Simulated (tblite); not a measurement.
C$_{3}$H$_{11}$NO$_{2}$Si$_{2}$: geometry relaxation (part 1 of 2)

System: C$_{3}$H$_{11}$NO$_{2}$Si$_{2}$, SMILES CN([SiH3])C[SiH2]OC=O.
Method: GFN2-xTB geometry optimisation, gas phase (tblite 0.8.0).

It belongs to a series of runs on one base structure; here: H on Si replaced by OCHO.

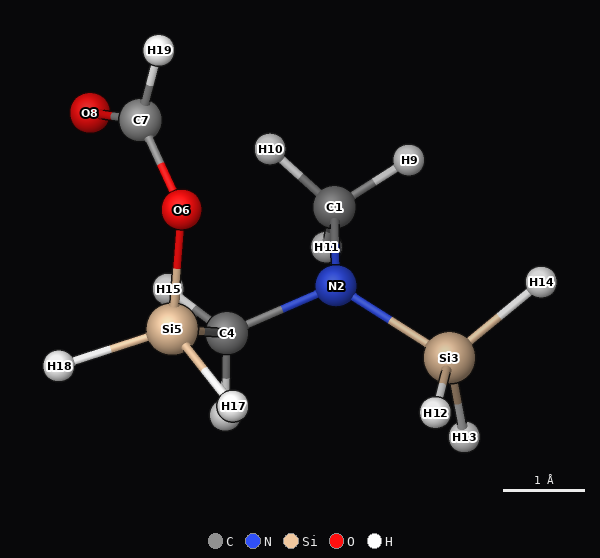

*The starting structure (ball-and-stick view, seen at a tilt; atoms are numbered from 1 in the order of the input).*

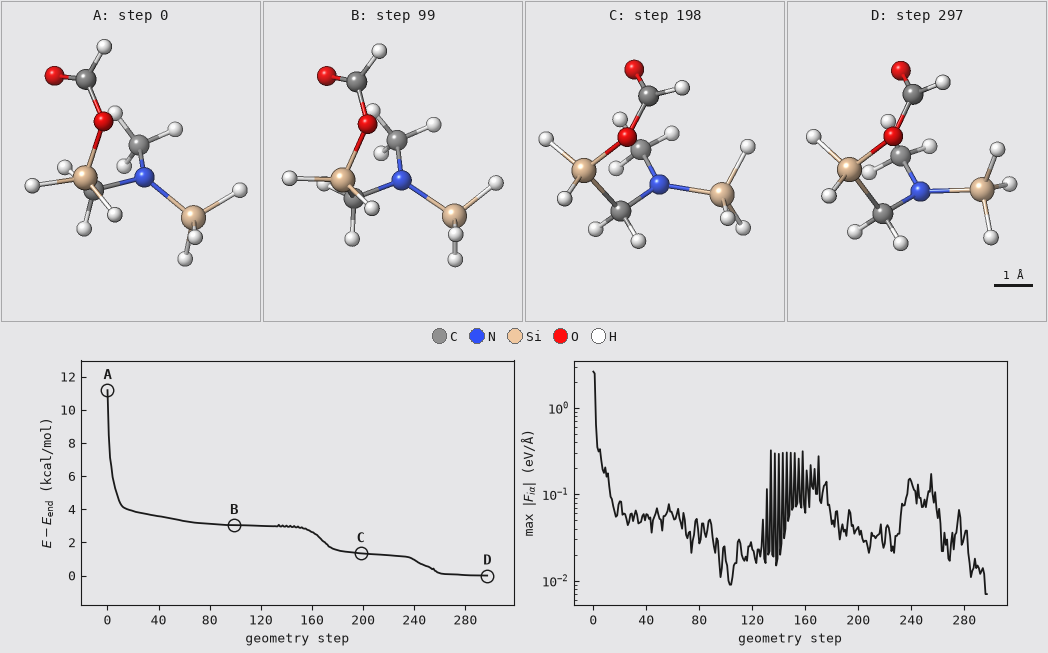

*Frames of the relaxation (ball-and-stick view, seen at a tilt) above the curves, on which the letters mark them (steps are counted from 0).*

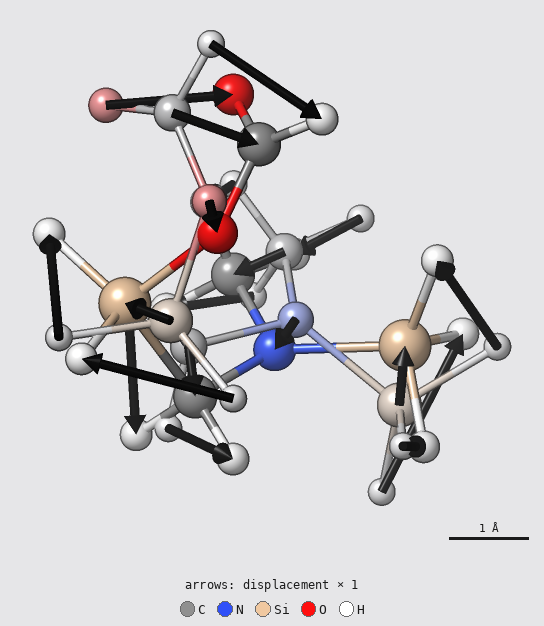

*Start (faint) and end (solid) with the displacements as black arrows, at true length (ball-and-stick view, seen at a tilt). The two geometries are laid on each other by the best rigid fit.*

H13 moves most after the best rigid fit: 2.26 Å. By element the largest moves are H 2.26 Å, O 1.62 Å, C 1.17 Å, Si 0.79 Å, N 0.51 Å. Among the contacts that change: O6–C7 1.352 → 1.307 Å, N2–C4 1.490 → 1.447 Å, C1–N2 1.476 → 1.441 Å, C4–Si5 1.886 → 1.920 Å. Among the angles that change: N2–Si3–H14 108.2° → 117.2°, O6–Si5–H17 107.4° → 98.6°, H17–Si5–H18 105.9° → 113.4°. Over 297 geometry steps the energy falls by 11.2 kcal/mol. The largest force component goes from 2.6 to 0.007 eV/Å. (Atoms are counted from 1 in the order of the input.)

These pictures come from the run below.

## Input file
```
{"job": {"kind": "relax", "xc": "GFN2-xTB", "basis": "xTB"}, "charge": 0, "multiplicity": 1}
C     -1.102200     0.563500     1.556200
N     -0.929300     0.196500     0.137400
Si    -2.150200     0.547800    -1.008000
C     -0.113200    -1.047900     0.066900
Si     1.358100    -0.925100    -1.106200
O      2.283700     0.429100    -0.866200
C      2.816800     0.739800     0.336500
O      2.744300     0.098100     1.379600
H     -1.543700     1.564400     1.654100
H     -0.155800     0.608200     2.091000
H     -1.768700    -0.145400     2.074200
H     -1.606300     0.327100    -2.362600
H     -3.294000    -0.368500    -0.743300
H     -2.562100     1.961800    -0.826700
H      0.315500    -1.298000     1.055000
H     -0.742200    -1.911900    -0.187400
H      0.867200    -0.885400    -2.512500
H      2.212900    -2.139400    -1.007700
H      3.359100     1.694600     0.262300
```

The first line tells a small driver script what to run in tblite; the rest is the geometry in Å.

Launch command:
```bash
OMP_NUM_THREADS=1 python <driver script> task.json out
```

## What the program printed
```
step      E/eV     max force
  0    -723.80646    2.924
  1    -723.92412    3.084
  2    -723.98309    0.684
  3    -724.00545    0.411
  4    -724.03382    0.384
  5    -724.04856    0.405
  6    -724.06332    0.277
  7    -724.07416    0.281
  8    -724.08569    0.239
  9    -724.09513    0.218
 10    -724.10258    0.193
 11    -724.10809    0.200
 12    -724.11190    0.145
 13    -724.11422    0.104
 14    -724.11593    0.095
 15    -724.11744    0.090
 16    -724.11878    0.084
 17    -724.11982    0.073
 18    -724.12067    0.070
 19    -724.12159    0.082
 20    -724.12274    0.091
 21    -724.12396    0.089
 22    -724.12497    0.067
 23    -724.12573    0.068
 24    -724.12638    0.065
 25    -724.12701    0.068
 26    -724.12760    0.051
 27    -724.12818    0.055
 28    -724.12880    0.074
 29    -724.12945    0.067
 30    -724.13012    0.060
 31    -724.13082    0.064
 32    -724.13158    0.069
 33    -724.13234    0.069
 34    -724.13298    0.053
 35    -724.13349    0.052
 36    -724.13402    0.059
 37    -724.13467    0.071
 38    -724.13539    0.073
 39    -724.13595    0.051
 40    -724.13635    0.060
 41    -724.13674    0.065
 42    -724.13725    0.058
 43    -724.13787    0.060
 44    -724.13846    0.052
 45    -724.13899    0.070
 46    -724.13956    0.073
 47    -724.14025    0.069
 48    -724.14101    0.074
 49    -724.14174    0.060
 50    -724.14236    0.062
 51    -724.14291    0.058
 52    -724.14344    0.052
 53    -724.14404    0.060
 54    -724.14468    0.063
 55    -724.14538    0.078
 56    -724.14617    0.079
 57    -724.14703    0.091
 58    -724.14786    0.074
 59    -724.14857    0.068
 60    -724.14910    0.061
 61    -724.14957    0.057
 62    -724.15004    0.054
 63    -724.15073    0.066
 64    -724.15132    0.077
 65    -724.15190    0.057
 66    -724.15232    0.047
 67    -724.15273    0.042
 68    -724.15314    0.063
 69    -724.15354    0.053
 70    -724.15384    0.038
 71    -724.15407    0.037
 72    -724.15428    0.038
 73    -724.15447    0.038
 74    -724.15461    0.027
 75    -724.15475    0.034
 76    -724.15493    0.040
 77    -724.15524    0.056
 78    -724.15565    0.059
 79    -724.15602    0.053
 80    -724.15625    0.041
 81    -724.15644    0.035
 82    -724.15670    0.053
 83    -724.15705    0.059
 84    -724.15738    0.043
 85    -724.15762    0.041
 86    -724.15784    0.040
 87    -724.15812    0.050
 88    -724.15845    0.054
 89    -724.15875    0.052
 90    -724.15898    0.039
 91    -724.15914    0.032
 92    -724.15929    0.026
 93    -724.15941    0.032
 94    -724.15948    0.031
 95    -724.15953    0.019
 96    -724.15957    0.014
 97    -724.15961    0.015
 98    -724.15966    0.026
 99    -724.15972    0.027
100    -724.15980    0.021
101    -724.15988    0.019
102    -724.15993    0.012
103    -724.15995    0.012
104    -724.15998    0.013
105    -724.16001    0.013
106    -724.16006    0.016
107    -724.16011    0.018
108    -724.16016    0.017
109    -724.16024    0.035
110    -724.16035    0.037
111    -724.16050    0.027
112    -724.16069    0.023
113    -724.16081    0.018
114    -724.16090    0.019
115    -724.16099    0.020
116    -724.16108    0.019
117    -724.16119    0.028
118    -724.16130    0.026
119    -724.16146    0.030
120    -724.16168    0.029
121    -724.16186    0.026
122    -724.16197    0.024
123    -724.16206    0.021
124    -724.16215    0.026
125    -724.16227    0.025
126    -724.16239    0.020
127    -724.16249    0.032
128    -724.16246    0.057
129    -724.16260    0.022
130    -724.16265    0.019
131    -724.16241    0.132
132    -724.16290    0.021
133    -724.16302    0.023
134    -724.15886    0.361
135    -724.16317    0.022
136    -724.16327    0.022
137    -724.16044    0.329
138    -724.16349    0.021
139    -724.16367    0.021
140    -724.16092    0.325
141    -724.16395    0.022
142    -724.16417    0.029
143    -724.16125    0.335
144    -724.16452    0.037
145    -724.16479    0.047
146    -724.16196    0.339
147    -724.16528    0.057
148    -724.16563    0.068
149    -724.16314    0.337
150    -724.16639    0.078
151    -724.16689    0.085
152    -724.16535    0.337
153    -724.16824    0.086
154    -724.16901    0.095
155    -724.16856    0.292
156    -724.17140    0.101
157    -724.17253    0.081
158    -724.17386    0.352
159    -724.17646    0.077
160    -724.17801    0.065
161    -724.17884    0.211
162    -724.18205    0.144
163    -724.18397    0.095
164    -724.18559    0.246
165    -724.18957    0.125
166    -724.19256    0.117
167    -724.19591    0.205
168    -724.20001    0.115
169    -724.20256    0.122
170    -724.20446    0.290
171    -724.20832    0.096
172    -724.21051    0.084
173    -724.21542    0.121
174    -724.21700    0.133
175    -724.21869    0.140
176    -724.22098    0.152
177    -724.22224    0.090
178    -724.22327    0.085
179    -724.22429    0.069
180    -724.22554    0.057
181    -724.22635    0.055
182    -724.22711    0.048
183    -724.22768    0.079
184    -724.22815    0.065
185    -724.22864    0.051
186    -724.22911    0.042
187    -724.22942    0.048
188    -724.22972    0.051
189    -724.23004    0.055
190    -724.23042    0.057
191    -724.23083    0.041
192    -724.23123    0.049
193    -724.23167    0.067
194    -724.23210    0.066
195    -724.23254    0.054
196    -724.23292    0.048
197    -724.23328    0.037
198    -724.23355    0.041
199    -724.23381    0.048
200    -724.23407    0.046
201    -724.23440    0.036
202    -724.23473    0.040
203    -724.23498    0.032
204    -724.23517    0.032
205    -724.23534    0.034
206    -724.23552    0.032
207    -724.23567    0.030
208    -724.23581    0.022
209    -724.23595    0.029
210    -724.23615    0.036
211    -724.23639    0.040
212    -724.23664    0.037
213    -724.23684    0.034
214    -724.23705    0.036
215    -724.23727    0.039
216    -724.23755    0.045
217    -724.23780    0.046
218    -724.23800    0.036
219    -724.23821    0.030
220    -724.23847    0.037
221    -724.23874    0.043
222    -724.23911    0.046
223    -724.23943    0.044
224    -724.23972    0.039
225    -724.23995    0.028
226    -724.24019    0.031
227    -724.24034    0.027
228    -724.24058    0.036
229    -724.24078    0.034
230    -724.24103    0.037
231    -724.24133    0.041
232    -724.24168    0.061
233    -724.24209    0.079
234    -724.24258    0.077
235    -724.24324    0.086
236    -724.24405    0.099
237    -724.24525    0.106
238    -724.24680    0.148
239    -724.24894    0.179
240    -724.25038    0.146
241    -724.25279    0.155
242    -724.25481    0.142
243    -724.25729    0.113
244    -724.25899    0.099
245    -724.26105    0.144
246    -724.26199    0.114
247    -724.26357    0.093
248    -724.26494    0.075
249    -724.26647    0.076
250    -724.26732    0.096
251    -724.26832    0.082
252    -724.27015    0.105
253    -724.27232    0.127
254    -724.27507    0.125
255    -724.27341    0.234
256    -724.27883    0.110
257    -724.28032    0.086
258    -724.28320    0.148
259    -724.28440    0.091
260    -724.28545    0.062
261    -724.28657    0.072
262    -724.28707    0.051
263    -724.28758    0.034
264    -724.28779    0.031
265    -724.28789    0.040
266    -724.28802    0.027
267    -724.28812    0.032
268    -724.28819    0.020
269    -724.28826    0.020
270    -724.28836    0.029
271    -724.28852    0.037
272    -724.28867    0.025
273    -724.28883    0.034
274    -724.28899    0.037
275    -724.28919    0.049
276    -724.28950    0.068
277    -724.28987    0.058
278    -724.29016    0.032
279    -724.29036    0.030
280    -724.29053    0.033
281    -724.29072    0.039
282    -724.29093    0.041
283    -724.29103    0.023
284    -724.29110    0.017
285    -724.29116    0.012
286    -724.29122    0.014
287    -724.29128    0.014
288    -724.29134    0.018
289    -724.29139    0.015
290    -724.29143    0.015
291    -724.29147    0.016
292    -724.29151    0.014
293    -724.29156    0.016
294    -724.29161    0.015
295    -724.29164    0.013
296    -724.29167    0.010
297    -724.29169    0.008
```

## Trajectory as extended XYZ (Å, eV, eV/Å), 12 of the 298 frames kept, from step=0 to step=297
```
19
Properties=species:S:1:pos:R:3:forces:R:3 step=0 energy=-723.80646
C    -1.1022    0.5635    1.5562   -0.5170   0.3320  -0.5070
N    -0.9293    0.1965    0.1374    1.1120  -0.5270   1.6390
Si   -2.1502    0.5478   -1.0080   -0.3980   0.0380  -0.1970
C    -0.1132   -1.0479    0.0669   -0.3900   0.1640   0.2650
Si    1.3581   -0.9251   -1.1062   -0.1570  -0.9220  -1.0900
O     2.2837    0.4291   -0.8662    0.5660   0.1990   1.6800
C     2.8168    0.7398    0.3365   -0.5060  -1.2560   0.9060
O     2.7443    0.0981    1.3796   -0.0290   1.2730  -2.6320
H    -1.5437    1.5644    1.6541   -0.0370  -0.2500  -0.2680
H    -0.1558    0.6082    2.0910    0.1940  -0.1810  -0.1860
H    -1.7687   -0.1454    2.0742    0.1790   0.1020  -0.0980
H    -1.6063    0.3271   -2.3626   -0.0600  -0.0120   0.2860
H    -3.2940   -0.3685   -0.7433    0.0210   0.2140  -0.2300
H    -2.5621    1.9618   -0.8267    0.1370  -0.3670   0.0440
H     0.3155   -1.2980    1.0550   -0.3810   0.3270  -0.1850
H    -0.7422   -1.9119   -0.1874    0.0460   0.1460  -0.0630
H     0.8672   -0.8854   -2.5125    0.3780   0.3490   0.4720
H     2.2129   -2.1394   -1.0077   -0.1400   0.4060   0.1440
H     3.3591    1.6946    0.2623   -0.0170  -0.0350   0.0220
19
Properties=species:S:1:pos:R:3:forces:R:3 step=27 energy=-724.12818
C    -1.0855    0.5814    1.5628    0.0050   0.0140  -0.0030
N    -0.9315    0.1236    0.2031    0.0420  -0.0310   0.0140
Si   -2.1256    0.5081   -0.9735    0.0240  -0.0020   0.0180
C    -0.1446   -1.0989    0.0844    0.0150  -0.0460  -0.0260
Si    1.3175   -0.9643   -1.1406    0.0160  -0.0100   0.0170
O     2.2238    0.4128   -0.8437   -0.0070  -0.0180  -0.0040
C     2.7596    0.7432    0.3031   -0.0180  -0.0170  -0.0200
O     2.7004    0.1080    1.3132    0.0000   0.0160   0.0170
H    -1.5600    1.5597    1.5525   -0.0100   0.0220   0.0480
H    -0.1099    0.6710    2.0470    0.0270   0.0090  -0.0290
H    -1.7050   -0.0960    2.1649    0.0110  -0.0050  -0.0110
H    -1.5077    0.2650   -2.2753    0.0010   0.0060  -0.0140
H    -3.3514   -0.3055   -0.8778   -0.0300  -0.0090  -0.0150
H    -2.4606    1.9084   -0.7280   -0.0120   0.0310  -0.0160
H     0.2709   -1.3404    1.0679   -0.0140   0.0240  -0.0090
H    -0.7795   -1.9486   -0.1883   -0.0310  -0.0160  -0.0090
H     1.0080   -0.6862   -2.5354   -0.0170   0.0080   0.0380
H     2.1737   -2.1385   -0.9670    0.0200   0.0240  -0.0040
H     3.2977    1.7062    0.2233   -0.0240   0.0000   0.0080
```

The GFN2-xTB geometry optimisation behind this (19 atoms in its input) needed 8.4 s of wall time on one thread of Intel Xeon at 2.5 GHz, with a peak memory of 0.18 GiB. The host was shared with other jobs.
